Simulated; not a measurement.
# Ionisation energy of 1T-VF₂ bilayer

1T-VF₂ bilayer between vacuum on both sides (PBE+U-D3(BJ), 18 × 18 k-points in the plane). The curve is the electrostatic potential energy of an electron, averaged over planes parallel to the surface; zero is the valence edge.

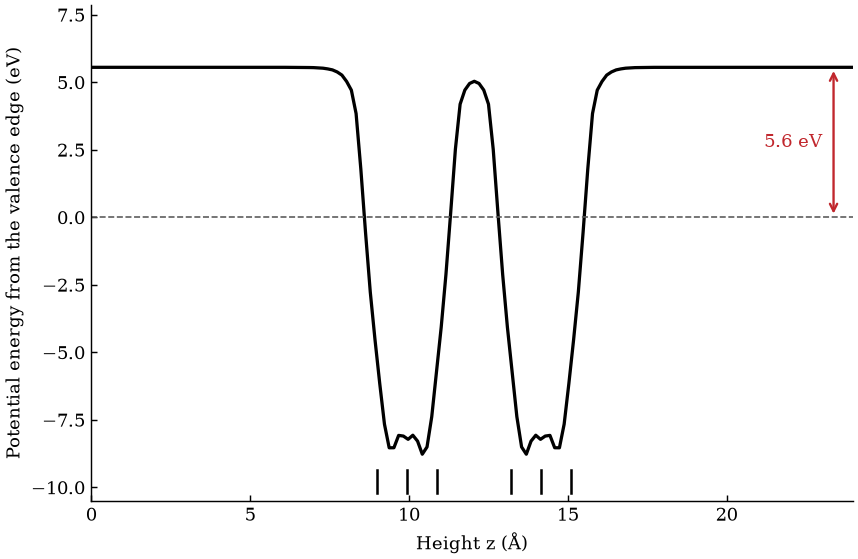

Away from the layers the potential is flat, and its height above the valence edge is the ionisation energy: 5.6 eV on both faces. The ticks at the foot mark the six atomic layers, 6.1 Å from the first to the last. Near the atoms the curve depends on how their cores are smoothed; only its flat parts count here. PBE puts the valence edge too high as a rule, so measured ionisation energies tend to be larger. The sheet is a model: the run doesn't tell whether it can be made.

Unless a measurement is named, the values are calculated.

Measured cost: 27 s on 4 threads of Intel Xeon Platinum 8559C (Emerald Rapids), shared host (SCF, bands and DOS, PBE+U-D3(BJ), spin-polarised, VF2, 6 atoms, k-mesh 18×18×1, cutoff 420 eV).
